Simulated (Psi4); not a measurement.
**Single-point calculation of Si$_{2}$H$_{2}$Cl$_{2}$F**

- system: Si$_{2}$H$_{2}$Cl$_{2}$F, multiplicity 2, SMILES F[SiH](Cl)[SiH]Cl
- method: PBE0/def2-SVPD, UKS (Psi4 1.11)

The geometry comes from this level: PBE0-D4/def2-TZVP.

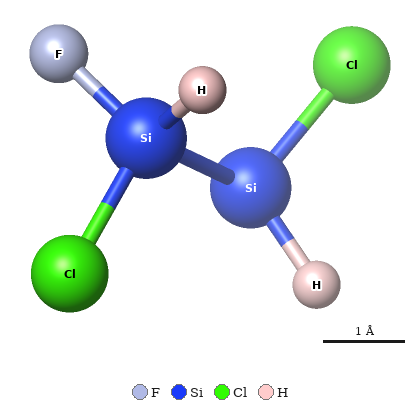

*The structure as given in the input (ball-and-stick view, seen at a tilt).*

Input file (run.py)
```python
import psi4

psi4.set_memory(1600000000)
psi4.set_num_threads(1)
psi4.core.set_output_file('cl2fh2si2.out', False)

geom = psi4.geometry("""
0 2
F     -2.013600     0.437700     0.674000
Si    -0.421800     0.421400     0.720800
Cl     0.175200    -0.429100     2.481300
Si     0.367900    -0.963000    -0.984300
Cl     0.120200    -0.058000    -2.815000
H      0.026300     1.832500     0.704400
H      1.806900    -1.309400    -0.827000
units angstrom
symmetry c1
""")

psi4.set_options({
    'basis': 'def2-SVPD',
    'reference': 'uks',
    'scf_type': 'df',
    'guess': 'sad',
})

energy_value, wavefunction = psi4.energy('pbe0', return_wfn=True)
print(f'total energy {energy_value:.8f} hartree = {energy_value * 27.211386:.5f} eV')
for k, v in sorted(psi4.core.scalar_variables().items()):
    print(f'{k:45s} {v:18.10f}')
```

Machine: 1 thread of Intel Xeon (Granite Rapids), 16 GiB of memory available, shared host.

Launch command:
```bash
python run.py
```

What the program printed
```
=> Loading Basis Set <=

    Name: DEF2-SVPD
    Role: ORBITAL
    Keyword: BASIS

         ---------------------------------------------------------
                                   SCF
                              UKS Reference
                        1 Threads,   1525 MiB Core
         ---------------------------------------------------------

  ==> Geometry <==

    Molecular point group: c1
    Full point group: C1

    Geometry (in Angstrom), charge = 0, multiplicity = 2:

       Center              X                  Y                   Z               Mass
    ------------   -----------------  -----------------  -----------------  -----------------
         F           -1.825820944418     0.596596838249     0.717290803035    18.998403162730
         SI          -0.234020944418     0.580296838249     0.764090803035    27.976926534650
         CL           0.362979055582    -0.270203161751     2.524590803035    34.968852682000
         SI           0.555679055582    -0.804103161751    -0.941009196965    27.976926534650
         CL           0.307979055582     0.100896838249    -2.771709196965    34.968852682000
         H            0.214079055582     1.991396838249     0.747690803035     1.007825032230
         H            1.994679055582    -1.150503161751    -0.783709196965     1.007825032230

  Running in c1 symmetry.

  Rotational constants: A =      0.13655  B =      0.02982  C =      0.02576 [cm^-1]
  Rotational constants: A =   4093.76013  B =    894.04446  C =    772.23288 [MHz]
  Nuclear repulsion =  404.849680423540917

  Charge       = 0
  Multiplicity = 2
  Electrons    = 73
  Nalpha       = 37
  Nbeta        = 36

  ==> Algorithm <==

  SCF Algorithm Type is DF.
  DIIS enabled.
  MOM disabled.
  Fractional occupation disabled.
  Guess Type is SAD.
  Energy threshold   = 1.00e-06
  Density threshold  = 1.00e-06
  Integral threshold = 1.00e-12

  ==> Primary Basis <==

  Basis Set: DEF2-SVPD
    Blend: DEF2-SVPD
    Number of shells: 59
    Number of basis functions: 141
    Number of Cartesian functions: 151
    Spherical Harmonics?: true
    Max angular momentum: 2

  ==> DFT Potential <==

   => LibXC <=

    Version 7.1.2

   => Composite Functional: PBE0 <=

    PBE0 Hyb-GGA Exchange-Correlation Functional

    Deriv               =              1
    GGA                 =           TRUE
    Meta                =          FALSE

    Exchange Hybrid     =           TRUE
    MP2 Hybrid          =          FALSE

   => Exchange Functionals <=

    0.7500   Perdew, Burke & Ernzerhof

   => Exact (HF) Exchange <=

    0.2500               HF

   => Correlation Functionals <=

    1.0000   Perdew, Burke & Ernzerhof

   => LibXC Density Thresholds  <==

    XC_HYB_GGA_XC_PBEH:  1.00E-15

   => Molecular Quadrature <=

    Radial Scheme          =       TREUTLER
    Pruning Scheme         =           NONE
    Nuclear Scheme         =       TREUTLER

    Blocking Scheme        =         OCTREE
    BS radius alpha        =              1
    Pruning alpha          =              1
    Radial Points          =             75
    Spherical Points       =            302
    Total Points           =         151243
    Total Blocks           =           1215
    Max Points             =            256
    Max Functions          =            133
    Weights Tolerance      =       1.00E-15

   => Loading Basis Set <=

    Name: (DEF2-SVPD AUX)
    Role: JKFIT
    Keyword: DF_BASIS_SCF

  ==> Integral Setup <==

  DFHelper Memory: AOs need 0.096 GiB; user supplied 0.640 GiB.
  SCF_SUBTYPE=INCORE selected. In-core MEM_DF algorithm will be used.
  Using in-core AOs.

  ==> MemDFJK: Density-Fitted J/K Matrices <==

    J tasked:                   Yes
    K tasked:                   Yes
    wK tasked:                   No
    Memory [MiB]:               655
    Algorithm:                 Core
    Schwarz Cutoff:           1E-12
    Mask sparsity (%):       4.0441
    Fitting Condition:        1E-10

   => Auxiliary Basis Set <=

  Basis Set: (DEF2-SVPD AUX)
    Blend: DEF2-UNIVERSAL-JKFIT
    Number of shells: 189
    Number of basis functions: 625
    Number of Cartesian functions: 753
    Spherical Harmonics?: true
    Max angular momentum: 4

  Cached 100.0% of DFT collocation blocks in 0.477 [GiB].

  Minimum eigenvalue in the overlap matrix is 4.2011924064E-04.
  Reciprocal condition number of the overlap matrix is 5.4047665226E-05.
    Using symmetric orthogonalization.

  ==> Pre-Iterations <==

  SCF Guess: Superposition of Atomic Densities via on-the-fly atomic UHF (no occupation information).

   -------------------------
    Irrep   Nso     Nmo
   -------------------------
     A        141     141
   -------------------------
    Total     141     141
   -------------------------

  ==> Iterations <==

                           Total Energy        Delta E     RMS |[F,P]|

   @DF-UKS iter SAD: -1599.14922752760299   -1.59915e+03   0.00000e+00
   @DF-UKS iter   1: -1599.30509525562888   -1.55868e-01   3.01307e-03 ADIIS/DIIS
   @DF-UKS iter   2: -1599.26575273964386    3.93425e-02   4.09948e-03 ADIIS/DIIS
   @DF-UKS iter   3: -1599.37473983501968   -1.08987e-01   5.62175e-04 ADIIS/DIIS
   @DF-UKS iter   4: -1599.37742966771793   -2.68983e-03   8.88365e-05 DIIS
   @DF-UKS iter   5: -1599.37753874210944   -1.09074e-04   1.87872e-05 DIIS
   @DF-UKS iter   6: -1599.37754745180769   -8.70970e-06   8.47850e-06 DIIS
   @DF-UKS iter   7: -1599.37754875352493   -1.30172e-06   3.51595e-06 DIIS
   @DF-UKS iter   8: -1599.37754903218411   -2.78659e-07   9.36430e-07 DIIS
  Energy and wave function converged.

  ==> Post-Iterations <==

   Electrons on quadrature grid:
      Nalpha   =   37.0000037685 ; deviation = 3.769e-06
      Nbeta    =   36.0000025014 ; deviation = 2.501e-06
      Ntotal   =   73.0000062699 ; deviation = 6.270e-06

   @Spin Contamination Metric:   3.799359584E-03
   @S^2 Expected:                7.500000000E-01
   @S^2 Observed:                7.537993596E-01
   @S   Expected:                5.000000000E-01
   @S   Observed:                5.000000000E-01

    Orbital Energies [Eh]
    ---------------------

    Alpha Occupied:

       1A   -101.710235     2A   -101.709542     3A    -66.342850
       4A    -66.304390     5A    -24.796480     6A     -9.559246
       7A     -9.558381     8A     -7.298025     9A     -7.297290
      10A     -7.292470    11A     -7.292220    12A     -7.292046
      13A     -7.290932    14A     -5.423874    15A     -5.393040
      16A     -3.763709    17A     -3.761863    18A     -3.758890
      19A     -3.733267    20A     -3.730504    21A     -3.726896
      22A     -1.226976    23A     -0.876025    24A     -0.872948
      25A     -0.608298    26A     -0.556044    27A     -0.497425
      28A     -0.493482    29A     -0.482359    30A     -0.427203
      31A     -0.410904    32A     -0.398511    33A     -0.382632
      34A     -0.370565    35A     -0.364060    36A     -0.324229
      37A     -0.248182

    Alpha Virtual:

      38A     -0.045042    39A     -0.023634    40A      0.005492
      41A      0.019337    42A      0.024466    43A      0.044242
      44A      0.052105    45A      0.066477    46A      0.069067
      47A      0.076403    48A      0.084955    49A      0.088726
      50A      0.095433    51A      0.105754    52A      0.119998
      53A      0.127067    54A      0.136402    55A      0.146309
      56A      0.151251    57A      0.172297    58A      0.180399
      59A      0.189595    60A      0.199981    61A      0.210628
      62A      0.213615    63A      0.226211    64A      0.245823
      65A      0.257866    66A      0.260411    67A      0.273882
      68A      0.278217    69A      0.294526    70A      0.306821
      71A      0.309658    72A      0.319929    73A      0.323536
      74A      0.335092    75A      0.339008    76A      0.348603
      77A      0.360671    78A      0.371129    79A      0.378253
      80A      0.394622    81A      0.403266    82A      0.428813
      83A      0.447910    84A      0.466511    85A      0.471848
      86A      0.505400    87A      0.534850    88A      0.557294
      89A      0.596435    90A      0.596862    91A      0.612592
      92A      0.619960    93A      0.642873    94A      0.649554
      95A      0.676263    96A      0.694668    97A      0.698247
      98A      0.725985    99A      0.761428   100A      0.775213
     101A      0.791895   102A      0.807960   103A      0.863375
     104A      0.877946   105A      0.888164   106A      0.918160
     107A      0.931429   108A      0.944508   109A      0.974201
     110A      0.982834   111A      0.986794   112A      0.989825
     113A      0.996243   114A      1.023464   115A      1.027674
     116A      1.056766   117A      1.080953   118A      1.089038
     119A      1.160891   120A      1.178100   121A      1.183408
     122A      1.214538   123A      1.241571   124A      1.268925
     125A      1.465108   126A      1.493071   127A      1.537429
     128A      1.590005   129A      1.721923   130A      1.765867
     131A      1.775541   132A      1.800226   133A      1.825185
     134A      2.122940   135A      2.153153   136A      2.198414
     137A      3.341765   138A      3.350409   139A      3.363961
     140A      3.365269   141A      3.561987

    Beta Occupied:

       1A   -101.710225     2A   -101.708860     3A    -66.342593
       4A    -66.301110     5A    -24.796609     6A     -9.559238
       7A     -9.557722     8A     -7.298049     9A     -7.296619
      10A     -7.292364    11A     -7.292080    12A     -7.290572
      13A     -7.290254    14A     -5.423533    15A     -5.388616
      16A     -3.763470    17A     -3.761179    18A     -3.758570
      19A     -3.728186    20A     -3.724481    21A     -3.722358
      22A     -1.227255    23A     -0.875644    24A     -0.868794
      25A     -0.601948    26A     -0.541967    27A     -0.496187
      28A     -0.493502    29A     -0.479830    30A     -0.421166
      31A     -0.407682    32A     -0.395243    33A     -0.371438
      34A     -0.367896    35A     -0.362737    36A     -0.317476

    Beta Virtual:

      37A     -0.124391    38A     -0.036667    39A     -0.008040
      40A      0.018743    41A      0.025726    42A      0.030549
      43A      0.051420    44A      0.058922    45A      0.072058
      46A      0.073739    47A      0.081414    48A      0.089173
      49A      0.091126    50A      0.099375    51A      0.108987
      52A      0.123651    53A      0.131017    54A      0.144031
      55A      0.151088    56A      0.156363    57A      0.179038
      58A      0.190035    59A      0.193692    60A      0.205991
      61A      0.214202    62A      0.218762    63A      0.229646
      64A      0.249015    65A      0.262951    66A      0.268170
      67A      0.281359    68A      0.282471    69A      0.300143
      70A      0.314568    71A      0.315409    72A      0.323309
      73A      0.327902    74A      0.339505    75A      0.342561
      76A      0.353509    77A      0.366410    78A      0.374420
      79A      0.382794    80A      0.398050    81A      0.410389
      82A      0.433219    83A      0.451756    84A      0.473662
      85A      0.477286    86A      0.516897    87A      0.543796
      88A      0.566568    89A      0.605125    90A      0.611607
      91A      0.623068    92A      0.627860    93A      0.652528
      94A      0.658856    95A      0.685762    96A      0.699836
      97A      0.717150    98A      0.733603    99A      0.776170
     100A      0.779883   101A      0.799988   102A      0.810972
     103A      0.866395   104A      0.880447   105A      0.889852
     106A      0.920685   107A      0.935130   108A      0.948280
     109A      0.976912   110A      0.987077   111A      0.989941
     112A      0.990808   113A      0.999633   114A      1.027646
     115A      1.029576   116A      1.060997   117A      1.085589
     118A      1.092379   119A      1.165467   120A      1.182732
     121A      1.186156   122A      1.216998   123A      1.242953
     124A      1.269692   125A      1.465919   126A      1.497022
     127A      1.538827   128A      1.590614   129A      1.728757
     130A      1.769445   131A      1.778770   132A      1.801959
     133A      1.827530   134A      2.124945   135A      2.158481
     136A      2.202028   137A      3.341710   138A      3.350201
     139A      3.363835   140A      3.365149   141A      3.562032

    Final Occupation by Irrep:
              A
    DOCC [    36 ]
    SOCC [     1 ]
    NA   [    37 ]
    NB   [    36 ]

  @DF-UKS Final Energy: -1599.37754903218411

   => Energetics <=

    Nuclear Repulsion Energy =            404.8496804235409172
    One-Electron Energy =               -3019.3983950710726276
    Two-Electron Energy =                1097.4592064847529400
    DFT Exchange-Correlation Energy =     -82.2880408694055347
    Empirical Dispersion Energy =           0.0000000000000000
    VV10 Nonlocal Energy =                  0.0000000000000000
    Total Energy =                      -1599.3775490321841062

  UHF NO Occupations:
  HONO-2 :   35  A 1.9998173
  HONO-1 :   36  A 1.9985222
  HONO-0 :   37  A 1.0000000
  LUNO+0 :   38  A 0.0014778
  LUNO+1 :   39  A 0.0001827
  LUNO+2 :   40  A 0.0001147
  LUNO+3 :   41  A 0.0000793

Computation Completed

Properties will be evaluated at   0.000000,   0.000000,   0.000000 [a0]

Properties computed using the SCF density matrix

 Multipole Moments:

 ------------------------------------------------------------------------------------
     Multipole            Electronic (a.u.)      Nuclear  (a.u.)        Total (a.u.)
 ------------------------------------------------------------------------------------

 L = 1.  Multiply by 2.5417464519 to convert [e a0] to [Debye]
 Dipole X            :         -2.7103798            3.1858346            0.4754547
 Dipole Y            :         -0.4085273            0.3756193           -0.0329080
 Dipole Z            :          0.4510060           -0.4880622           -0.0370562
 Magnitude           :                                                    0.4780307

 ------------------------------------------------------------------------------------

	total time  =          8 seconds =       0.13 minutes
```

Standard output
```
total energy -1599.37754903 hartree = -43521.27985 eV
CURRENT ENERGY                                  -1599.3775490322
CURRENT REFERENCE ENERGY                        -1599.3775490322
DD SOLVATION ENERGY                                 0.0000000000
DFT FUNCTIONAL TOTAL ENERGY                     -1599.3775490322
DFT TOTAL ENERGY                                -1599.3775490322
DFT VV10 ENERGY                                     0.0000000000
DFT XC ENERGY                                     -82.2880408694
GRID ELECTRONS ALPHA                               37.0000037685
GRID ELECTRONS BETA                                36.0000025014
GRID ELECTRONS TOTAL                               73.0000062699
NUCLEAR REPULSION ENERGY                          404.8496804235
ONE-ELECTRON ENERGY                             -3019.3983950711
PCM POLARIZATION ENERGY                             0.0000000000
PE ENERGY                                           0.0000000000
SCF ITERATION ENERGY                            -1599.3775490322
SCF ITERATIONS                                      8.0000000000
SCF TOTAL ENERGY                                -1599.3775490322
TWO-ELECTRON ENERGY                              1097.4592064848
XC GRID RADIAL POINTS                              75.0000000000
XC GRID SPHERICAL POINTS                          302.0000000000
XC GRID TOTAL POINTS                           151243.0000000000
```

Key numbers

| quantity | value |
| --- | --- |
| outcome | converged |
| total energy | −1599.377549 hartree |
| basis functions | 141 |
| ⟨S²⟩ | 0.754 |
| dipole moment | 1.22 D |
| wall time | 9 s |
| peak memory | 0.8 GiB |
